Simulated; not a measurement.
# Band gap of HfS2/HfS2 (1T bilayer) from density functionals to GW

Aim: the gap of HfS2/HfS2 (1T bilayer) at several levels of theory on one structure, with the time that each takes.

Main program and level: unnamed code; density functionals, hybrids and G0W0, plane waves, PAW.

### Step 1. The starting structure

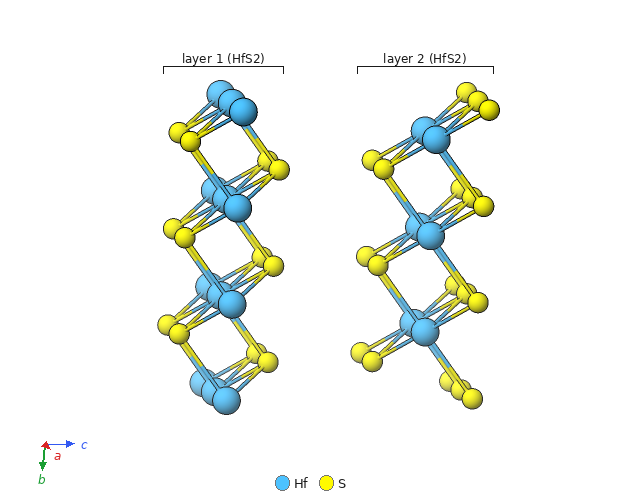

The starting structure, seen from the side, with the c axis across the page (hafnium blue, sulfur yellow). 2×3×1 cells are drawn. Bonds to atoms that aren't drawn are left out. Some periodic images of atoms are drawn too.

The cell holds 6 atoms: 2 Hf and 4 S. Cell: a = 3.569 Å, b = 3.569 Å, c = 41.200 Å, α = 90.0°, β = 90.0°, γ = 120.0°. Regions: layer 1 (HfS2), 3 atoms (1 Hf and 2 S); layer 2 (HfS2), 3 atoms (1 Hf and 2 S). Vacuum lies along c.

As a file:

```cif
data_structure
_symmetry_space_group_name_H-M 'P 1'
_symmetry_Int_Tables_number 1
_cell_length_a 3.5689
_cell_length_b 3.5689
_cell_length_c 41.2000
_cell_angle_alpha 90.000
_cell_angle_beta 90.000
_cell_angle_gamma 120.000
_cell_volume 454.45
loop_
_atom_site_label
_atom_site_type_symbol
_atom_site_fract_x
_atom_site_fract_y
_atom_site_fract_z
_atom_site_occupancy
Hf1 Hf 0.00000 0.00000 0.42583 1
S2 S 0.33333 0.66667 0.46099 1
S3 S 0.66667 0.33333 0.39053 1
Hf4 Hf 0.66667 0.33333 0.57417 1
S5 S 0.00000 0.00000 0.60947 1
S6 S 0.33333 0.66667 0.53901 1
```

The structure was relaxed with PBEsol-D3(BJ). At the settings of the band run the largest force is still 0.07 eV/Å. The runs that relaxed it are not among those shown. Spin-orbit coupling is left out unless a step names it. The Coulomb interaction is cut off across the vacuum.

### Step 2. PBEsol on the 6×6×1 mesh

Levels along a band path, at the cheap level, show where the edges lie and whether the meshes to come will hold them.

This step: DFT, PBEsol, plane waves, PAW; PAW set soft_1.

Input file input.yaml:

```yaml
crystal:
  lattice:
    - [3.5688678233, 0.0, 0.0]
    - [-1.7844339116, 3.0907301977, 0.0]
    - [0.0, 0.0, 41.2]
  atoms:
    - { symbol: Hf, position: [0.0, 0.0, 0.4258347697] }
    - { symbol: S, position: [0.3333333333, 0.6666666667, 0.4609932661] }
    - { symbol: S, position: [0.6666666667, 0.3333333333, 0.3905343352] }
    - { symbol: Hf, position: [0.6666666667, 0.3333333333, 0.5741652303] }
    - { symbol: S, position: [0.0, 0.0, 0.6094656648] }
    - { symbol: S, position: [0.3333333333, 0.6666666667, 0.5390067339] }
  periodic: [true, true, false]
kpoints:
  mp_grid: { grid: [6, 6, 1] }
  band_path:
    path:
      - [0, 0, 0]
      - [0.5, 0, 0]
      - [0.3333333333333, 0.3333333333333, 0]
      - [0, 0, 0]
    npoints: 10
hamiltonian:
  xc: pbesol
  pseudopotentials: { kind: paw, paw: { folder: soft_1 }, xc_functional: pbe }
scf:
  occupations: { method: fermi_dirac, width: 0.02 }
  n_extra_bands: 6
output:
  eigenvalues: true
  forces: true
  stress: true
  write_density: true
  write_potential: true
  elf: true
  volumetric_format: npy
```

Started as:

```bash
$ dft run input.yaml --threads 8 --pin off --max-ram 17510MiB --backend cpu --events-out ev --progress --plain --runs-dir out
```

Numbers of over 12 decimals in the logs are rounded to 6 here.

Output:

```text
scf.n_extra_bands = 6 over 38 filled bands (N_el = 76.0): the run solves 44 bands
Engine: dft, aarch64-unknown-linux-gnu
Pseudopotentials: kind: paw
Pseudopotential: Hf, paw, valence charge 26, recommended cutoff 420 eV (normal), soft_1/Hf.paw
Pseudopotential: S, paw, valence charge 6, recommended cutoff 420 eV (normal), soft_1/S.paw
Functional definition: PBEsol
  exchange = pbesol_x
  correlation = pbesol_c
Crystal: 6 atoms, lattice volume = 454.453 Å³
Basis set: ecut = 420 eV, 8759 PW (Γ), exchange–correlation on 48×48×576 points (8 copies of the dense FFT grid, shifted against one another)
Bands: 44, of which v1, the nominal top of the filled ones, is band 38 counted from 1 (37 counted from 0)
Symmetry: 12 space group operations
Space group: P-3m1 (ITA 164), of the structure as read, at distance tolerance 7.7e-5 Å
k-points: 7 of 36
Non-local potential: Hf, projectors of the file, l = 0: 3, l = 1: 2, l = 2: 2, l = 3: 3
Non-local potential: S, projectors of the file, l = 0: 2, l = 1: 2, l = 2: 1
PAW form: soft (Blöchl's): semilocal exchange-correlation on the pseudo side does not see the compensation charge
PAW frozen core: Hf, regenerated for the run's functional, and the local potential with it (the file was generated under x = pbe(κ = 0.804, μ = 0.219515), c = pbe(β = 0.066725))
PAW frozen core: S, regenerated for the run's functional, and the local potential with it (the file was generated under x = pbe(κ = 0.804, μ = 0.219515), c = pbe(β = 0.066725))
PAW one-centre angular grid: Hf, 590 points (default); XC on 64 Gauss nodes
PAW one-centre angular grid: S, 110 points (default); XC on 64 Gauss nodes
Initial density: superposition of atomic densities (neutral atoms: chi_scale 0, normalization atom)
Initial wavefunctions: pseudopotential atomic-orbital guess
Functional: x = pbesol(κ = 0.804, μ = 0.123457), c = pbesol(β = 0.046)
SCF iter   1: F=—  HF=-34748.141082 eV  |F-HF|=—  |Δ(HF+E_count)|=         —  Δρ=2.69e-2  dr2=4.90e0  ethr=3.10e-3  ⟨swp⟩=17.0  Hψ=2098  notcnv=0
preconditioner: auto → Resta (q_TF=auto, 2.025 Å⁻¹)  ε∞=2.5  [insulator: Δε(μ)=1.726 eV  Ē_g=10.946 eV  σ=0.020 eV  W_gap=1.00  n_scr=26 (ndim 8)  ℏωp=13.5 eV  f_vac=0.695  D(μ)=0.00/eV (n_scr^D=0)  ε∞_Penn≈2.5  vacuum switching on, ρ_ref=8.7e-3 e/Å³]
SCF iter   2: F=—  HF=-34746.696370 eV  |F-HF|=—  |Δ(HF+E_count)|=    1.44e0  Δρ=1.05e-2  dr2=5.65e-1  ethr=3.10e-3  ⟨swp⟩=4.3  Hψ=735  notcnv=0  defer=11
SCF iter   3: F=—  HF=-34746.578627 eV  |F-HF|=—  |Δ(HF+E_count)|=   1.18e-1  Δρ=5.08e-3  dr2=1.10e-1  ethr=7.43e-4  ⟨swp⟩=3.4  Hψ=717  notcnv=0  defer=11
SCF iter   4: F=—  HF=-34746.567688 eV  |F-HF|=—  |Δ(HF+E_count)|=   1.09e-2  Δρ=2.13e-3  dr2=1.41e-2  ethr=1.45e-4  ⟨swp⟩=3.6  Hψ=716  notcnv=0  defer=11
SCF iter   5: F=—  HF=-34746.570283 eV  |F-HF|=—  |Δ(HF+E_count)|=   2.59e-3  Δρ=5.97e-4  dr2=1.13e-2  ethr=1.85e-5  ⟨swp⟩=3.7  Hψ=724  notcnv=0  defer=11
SCF iter   6: F=—  HF=-34746.568993 eV  |F-HF|=—  |Δ(HF+E_count)|=   1.29e-3  Δρ=2.26e-4  dr2=9.31e-4  ethr=1.49e-5  ⟨swp⟩=3.1  Hψ=517  notcnv=0  defer=11
SCF iter   7: F=—  HF=-34746.568989 eV  |F-HF|=—  |Δ(HF+E_count)|=   4.45e-6  Δρ=1.18e-4  dr2=6.03e-5  ethr=1.23e-6  ⟨swp⟩=3.1  Hψ=694  notcnv=0  defer=11
SCF iter   8: F=—  HF=-34746.569179 eV  |F-HF|=—  |Δ(HF+E_count)|=   1.90e-4  Δρ=4.76e-5  dr2=1.40e-5  ethr=7.93e-8  ⟨swp⟩=3.0  Hψ=688  notcnv=0  defer=11
SCF iter   9: F=—  HF=-34746.569195 eV  |F-HF|=—  |Δ(HF+E_count)|=   1.67e-5  Δρ=9.29e-6  dr2=5.35e-7  ethr=1.84e-8  ⟨swp⟩=3.0  Hψ=685  notcnv=0  defer=11
SCF iter  10: F=-34746.569196 eV  HF=-34746.569196 eV  |F-HF|=8.33e-9  |Δ(HF+E_count)|=   3.52e-7  Δρ=3.04e-6  dr2=3.23e-8  ethr=1.32e-10  ⟨swp⟩=29.3  Hψ=3987  notcnv=0
SCF 1 converged in 10 iterations: F = -34746.569196 eV  dr2 = 3.23e-8
[...]
NSCF: frozen V_eff on 31 k-points
WARN: The input density's exchange-correlation potential varies sharply where the density is thin. Do not read a vacuum level from v_tot or v_xc, or from such a field of the output density. On a cell that repeats whose density bears no net charge and no dipole along the vacuum's axis use v_es (v_loc + v_h of the components); under efield.dipole_correction with no amplitude use v_es + v_field, which holds any external [...]
SCF converged after 10 iterations
Free energy (F): -34746.569196 eV
Harris-Foulkes:  -34746.569196 eV  (|F-HF|=8.33e-9)
Internal energy: -34746.569196 eV  (E = F + TS)
E sigma→0 (E₀):  -34746.569196 eV
Fermi energy:    -5.791691 eV
--- Per-component energies (eV) ---
  E_band       = -1574.397439
  E_kinetic    = 1236.323444
  E_local      = -332373.973014  (includes V_loc(G=0)·N_el)
  E_nonlocal   = 274.867554
  E_hartree    = 165146.425331
  E_xc         = -881.034478
  E_vxc        = -839.198009  (∫ρ·V_xc dr)
  E_paw        = -17523.439898  (= ΣΔE_a)
  E_vpaw       = -165.236524  (= ΣTr[D̂ρ^β])
  E_aug_tail   = 0.000174  (compensation charges beyond the density's cutoff)
  E_ewald      = 149371.511782
  E_core_change = 2.749910  (= ΣΔE_core)
  E_smearing   = -0.000000  (= −TS)
  E_closure    = -0.000000  (closes the sum)
  Σ components = -34746.569196   (vs F -34746.569196, Δ=0.00e0)
--- Forces (eV/Å), atoms counted from 1 ---
  atom   1  Hf     0.00000000    -0.00000000    -0.07222519
  atom   2  S      0.00000000    -0.00000000    -0.03219631
  atom   3  S     -0.00000000     0.00000000    -0.05508497
  atom   4  Hf    -0.00000000     0.00000000     0.07222519
  atom   5  S      0.00000000    -0.00000000     0.05508497
  atom   6  S     -0.00000000     0.00000000     0.03219631
  max |Σ_I F_I| component: 2.78e-17 eV/Å
--- 2D stress c σ (N/m, compression-positive) ---
        2.167857       0.000000       0.000000
        0.000000       2.167857       0.000000
        0.000000       0.000000       0.000000
  P = ½ c Tr σ = 2.1679 N/m
--- Band table (eV; the first three rows and the last of 7) ---
  k-point 0: bands = [... 34 lower, -6.3155, -6.3155, -6.2210, -6.2210, -4.3149, -4.3149, -4.3123, -4.3123, ... 2 higher]
  k-point 1: bands = [... 34 lower, -7.2364, -6.9465, -6.8673, -6.4659, -4.5115, -4.4441, -3.4941, -3.4619, ... 2 higher]
  k-point 2: bands = [... 34 lower, -7.5554, -7.4024, -7.3201, -6.9933, -5.1392, -4.9365, -2.5293, -2.4901, ... 2 higher]
  k-point 6: bands = [... 34 lower, -8.3003, -8.2135, -8.2135, -7.7334, -3.5042, -3.5042, -2.8704, -2.7034, ... 2 higher]
```

Run time: 5 s. Hardware: 8 threads of Arm Neoverse V1, shared host; peak memory 1.2 GiB.

This step gave:

| Property | Result |
| --- | --- |
| filled bands | 38 |
| gap | 0.8666 eV |
| valence top at | Γ |
| conduction bottom at | M |
| least direct gap | 1.738 eV |
| cell height | 41.2 Å |
| thickness between outer atoms | 9.020 Å |
| ionisation potential (top face) | 6.221 eV |
| electron affinity (top face) | 5.354 eV |

The gap is indirect, with the least direct gap 0.87 eV higher.

### Step 3. PBEsol+SOC on the 6×6×1 mesh

Spin-orbit coupling can split or shift the edges; a non-collinear run measures by how much.

This step: DFT, PBEsol with spin-orbit coupling, plane waves, PAW; PAW set soft_1.

Edit input.yaml of step 2 so:

```diff
@@ -17,13 +17,16 @@
     path:
-      - [0, 0, 0]
-      - [0.5, 0, 0]
-      - [0.3333333333333, 0.3333333333333, 0]
-      - [0, 0, 0]
-    npoints: 10
+      - [0.0, 0.0, 0.0]
+      - [0.5, 0.0, 0.0]
+      - [0.3333333333, 0.3333333333, 0.0]
+      - [0.25, 0.0, 0.0]
+    npoints: 1
 hamiltonian:
   xc: pbesol
-  pseudopotentials: { kind: paw, paw: { folder: soft_1 }, xc_functional: pbe }
+  pseudopotentials: { kind: paw_fr, paw: { folder: soft_1 }, xc_functional: pbe }
 scf:
   occupations: { method: fermi_dirac, width: 0.02 }
-  n_extra_bands: 6
+  n_extra_bands: 12
+magnetization:
+  noncollinear: true
+  spin_orbit: true
 output:
@@ -32,5 +35 @@
   stress: true
-  write_density: true
-  write_potential: true
-  elf: true
-  volumetric_format: npy
```

Output:

```text
[...]
non-collinear run that drives no moment, with spin-orbit: no starting moment large enough to seed its density (crystal.atoms[].spin), no starting occupations that ask for one, no magnetisation constraint and no magnetic field, so the semilocal B_xc is pinned to zero
Crystal: 6 atoms, lattice volume = 454.453 Å³
Basis set: ecut = 420 eV, 8759 PW (Γ), exchange–correlation on 48×48×576 points (8 copies of the dense FFT grid, shifted against one another)
Bands: 88, of which v1, the nominal top of the filled ones, is band 76 counted from 1 (75 counted from 0)
Symmetry: 12 space group operations + 12 with time reversal
[...]
k-points: 7 of 36
Projection manifold: j_resolved (fully-relativistic pseudo-atomic orbitals)
[...]
atom   2  S      0.00000000    -0.00000000    -0.04644977
  atom   3  S     -0.00000000     0.00000000    -0.04094135
  atom   4  Hf    -0.00000000     0.00000000     0.07263545
  atom   5  S      0.00000000    -0.00000000     0.04094135
  atom   6  S     -0.00000000     0.00000000     0.04644977
  max |Σ_I F_I| component: 1.39e-17 eV/Å
--- 2D stress c σ (N/m, compression-positive) ---
        1.956498       0.000000       0.000000
        0.000000       1.956498       0.000000
        0.000000       0.000000       0.000000
  P = ½ c Tr σ = 1.9565 N/m
--- Band table (eV; the first three rows and the last of 7) ---
  k-point 0: bands = [... 72 lower, -6.2475, -6.2475, -6.1515, -6.1515, -4.3492, -4.3492, -4.3233, -4.3233, ... 8 higher]
  k-point 1: bands = [... 72 lower, -6.8525, -6.8525, -6.4581, -6.4581, -4.5084, -4.5084, -4.4414, -4.4414, ... 8 higher]
  k-point 2: bands = [... 72 lower, -7.2948, -7.2948, -6.9779, -6.9779, -5.1318, -5.1318, -4.9309, -4.9309, ... 8 higher]
  k-point 6: bands = [... 72 lower, -8.1775, -8.1775, -7.7286, -7.7286, -3.5092, -3.5092, -3.5084, -3.5084, ... 8 higher]
[key lines of the parts left out:]
SCF converged after 11 iterations
Magnetization: |M| = 0.0000 μB,  M = (+0.0000, +0.0000, +0.0000) μB
Free energy (F): -34783.053677 eV
Fermi energy:    -5.760446 eV
```

Run time: 26 s. Hardware: 8 threads; peak memory 3.2 GiB; 3.1 min of CPU time.

Numbers from this step:

- gap: 0.8039 eV
- valence top at: Γ
- conduction bottom at: M
- least direct gap: 1.739 eV
- cell height: 41.2 Å
- thickness between outer atoms: 9.020 Å
- ionisation potential (top face): 6.151 eV
- electron affinity (top face): 5.348 eV

The gap stands −0.06 eV against PBEsol.

### Step 4. HSE06 on the 6×6×1 mesh

The screened hybrid is the usual rung above semilocal functionals: a quarter of exact exchange, cut off beyond a few ångström.

This step: DFT, HSE06, plane waves, PAW; PAW set soft_1.

input.yaml, the sections that differ from step 3:

```yaml
hamiltonian:
  xc: hse06
  pseudopotentials: { kind: paw, paw: { folder: soft_1 } }
scf:
  occupations: { method: fixed }
  n_extra_bands: 6
output:
  eigenvalues: true
  write_density: true
  write_potential: true
  elf: true
  volumetric_format: npy
# crystal, kpoints: as in step 3
# magnetization: removed
```

Output:

```text
[...]
davidson cushion auto → on  (no smearing: the cushion is to keep the highest requested band from converging to the state above it; pin scf.eigensolver.cushion to override)
Crystal: 6 atoms, lattice volume = 454.453 Å³
Basis set: ecut = 420 eV, 8759 PW (Γ)
Bands: 44, of which v1, the nominal top of the filled ones, is band 38 counted from 1 (37 counted from 0)
Symmetry: 12 space group operations
[...]
k-points: 7 of 36
[...]
k-point 0: bands = [... 34 lower, -6.9679, -6.9679, -6.8688, -6.8688, -3.9255, -3.9255, -3.9217, -3.9217, ... 2 higher]
  k-point 1: bands = [... 34 lower, -7.9446, -7.6073, -7.5201, -7.1166, -4.1606, -4.0883, -3.0616, -3.0327, ... 2 higher]
  k-point 2: bands = [... 34 lower, -8.3060, -8.1557, -8.0674, -7.6799, -4.8436, -4.6442, -1.9768, -1.9336, ... 2 higher]
  k-point 6: bands = [... 34 lower, -9.1450, -9.0734, -9.0734, -8.5037, -3.0365, -3.0365, -2.3792, -2.1957, ... 2 higher]
  the weakly bound empty levels are not read free of the cell's end (exact_exchange)
[key lines of the parts left out:]
Free energy (F): -35065.198393 eV
Fermi energy:    -6.868790 eV
```

Elapsed: 95 s, on 8 threads; peak memory 7.3 GiB; 11 min of CPU time.

This step gave:

| Property | Result |
| --- | --- |
| gap | 1.777 eV |
| valence top at | Γ |
| conduction bottom at | M |
| least direct gap | 2.723 eV |
| ionisation potential (top face) | 6.869 eV |
| electron affinity (top face) | 5.091 eV |

The gap stands +0.91 eV against PBEsol.

### Step 5. G0W0@PBEsol, 6×6×1 mesh, 670 empty bands, screening to 75 eV, PAW set soft_1 files

G0W0 replaces the xc potential by the self-energy, built once from these orbitals. Only a window of levels is corrected, while the sums run over the empty bands that the input names. This step takes PAW set soft_1 files.

This step: G0W0 on PBEsol, plane waves, PAW; PAW set soft_1.

Input file input.yaml:

```yaml
crystal:
  lattice:
    - [3.5688678233, 0.0, 0.0]
    - [-1.7844339116, 3.0907301977, 0.0]
    - [0.0, 0.0, 41.2]
  atoms:
    - { symbol: Hf, position: [0.0, 0.0, 0.4258347697] }
    - { symbol: S, position: [0.3333333333, 0.6666666667, 0.4609932661] }
    - { symbol: S, position: [0.6666666667, 0.3333333333, 0.3905343352] }
    - { symbol: Hf, position: [0.6666666667, 0.3333333333, 0.5741652303] }
    - { symbol: S, position: [0.0, 0.0, 0.6094656648] }
    - { symbol: S, position: [0.3333333333, 0.6666666667, 0.5390067339] }
  periodic: [true, true, false]
kpoints:
  mp_grid: { grid: [6, 6, 1] }
hamiltonian:
  xc: pbesol
  pseudopotentials: { kind: paw, paw: { folder: soft_1 }, xc_functional: pbe }
scf:
  occupations: { method: fixed }
  convergence: { dr2_threshold: 1.0e-10 }
gw:
  n_empty_bands: 670
  ecut_chi: 75.0
  qp_bands: [v2, c2]
  qp_kpoints: band_edges
  screening: { model: contour_deformation }
```

Output:

```text
[...]
Crystal: 6 atoms, lattice volume = 454.453 Å³
Basis set: ecut = 420 eV, 8759 PW (Γ)
Bands: 46, of which v1, the nominal top of the filled ones, is band 38 counted from 1 (37 counted from 0)
Symmetry: 12 space group operations
[...]
k-points: 7 of 36
[...]
1    40     -4.4440   -10.5919    -4.2744   -15.5580  0.7352    -3.7351    -3.7522  root
[...]
4    37     -7.2196   -18.2430     2.3589   -15.4064  0.7097    -7.7062    -7.6972  root
     4    38     -6.6529   -18.3220     2.0585   -15.8443  0.7199    -7.0777    -7.0720  root
     4    39     -4.0819   -10.4857    -4.5157   -15.6903  0.7280    -3.3751    -3.3929  root
     4    40     -3.9083   -10.5981    -4.5744   -15.8684  0.7245    -3.1929    -3.2125  root
[key lines of the parts left out:]
SCF converged after 14 iterations
Free energy (F): -34746.569323 eV
Fermi energy:    -6.220928 eV
```

Wall time 5.7 min (8 threads); peak memory 9 GiB; 43 min of CPU time.

Numbers from this step:

- bands summed: 708
- plane waves in the screening matrix: 713
- G0W0 gap on the mesh: 1.876 eV
- k of the valence top: 0, 0, 0
- k of the conduction bottom: 0, -0.5, 0
- starting gap on the mesh: 0.8666 eV
- least direct G0W0 gap on the computed points: 2.896 eV

The gap on the mesh goes from 0.87 eV to 1.88 eV, a correction of +1.01 eV. Between the two edge states, bare exchange in place of the xc potential would open the gap by 6.52 eV, and correlation takes back 5.51 eV.

### Step 6. Gap and cost by level

Times are wall times on 8 threads of Arm Neoverse V1, shared host, good to a factor of about two. G0W0 rows are gaps on the mesh, lowered by the amount that the mesh misses the start's edges, a rough step that assumes the same correction there, and left as they are where G0W0 moved an edge. Each GW time includes its own self-consistent start, and the row with a band path holds that path's cost.

```
      level   mesh  empty bands, cutoff  gap (eV)  least direct gap (eV)     time
     PBEsol  6×6×1                    -      0.87                   1.74      5 s
 PBEsol+SOC  6×6×1                    -      0.80                   1.74     26 s
      HSE06  6×6×1                    -      1.78                   2.72     95 s
G0W0@PBEsol  6×6×1           670, 75 eV      1.88                      -  5.7 min
```

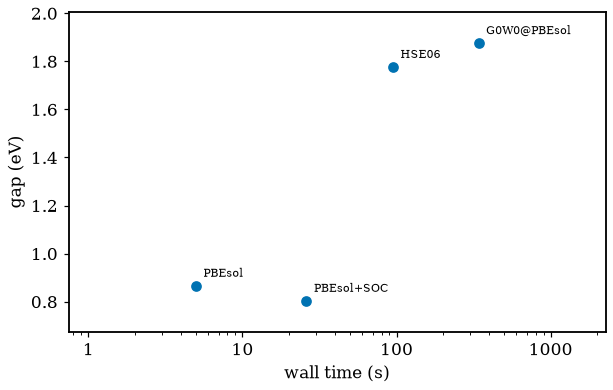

Gap against wall time for each level.

### Step 7. Results

```json
{"PBEsol": "0.87 eV", "PBEsol+SOC": "0.80 eV", "HSE06": "1.78 eV", "G0W0@PBEsol": "1.88 eV (708 bands)", "how G0W0 is read": "gap on the mesh, lowered by the amount that the mesh misses the start's edges, a rough step that assumes the same correction there", "known limits": "not at the basis limit; coarse mesh for a sheet; no spin-orbit coupling"}
```

The lowest rung within 0.25 eV of G0W0@PBEsol is HSE06 (1.78 eV). Of the functionals, HSE06 lies nearest G0W0@PBEsol (−0.10 eV), at 0.28 times its time. Spin-orbit coupling changes the PBEsol gap by −0.06 eV; only rows marked SOC hold it. Bands and cutoff are finite, so the gap is not at the basis limit. The miss can reach some tenths of an eV and take either sign; the mesh is an error of its own. The mesh in the plane is coarse for a sheet; gap and any exciton binding can still move on denser ones.

[Paths, hosts, dates, memory and timing lines, banners, echoed tables and standing remarks are left out of the program output.]

[Logs are printed without paths, hosts, clocks, repeated set-up lines and the standing remarks that a program may print on its own settings, such as how far it seeks lower states.]

[Runs of the session that timed out or met a known fault of the program may be left out.]

[Cells called generated may have been cut or substituted from an entry of the Crystallography Open Database or the Materials Project.]

[Hosts, paths, dates, database ids (printed as entryN), source tags and the programs' standing remarks are cut or masked in the printed files.]
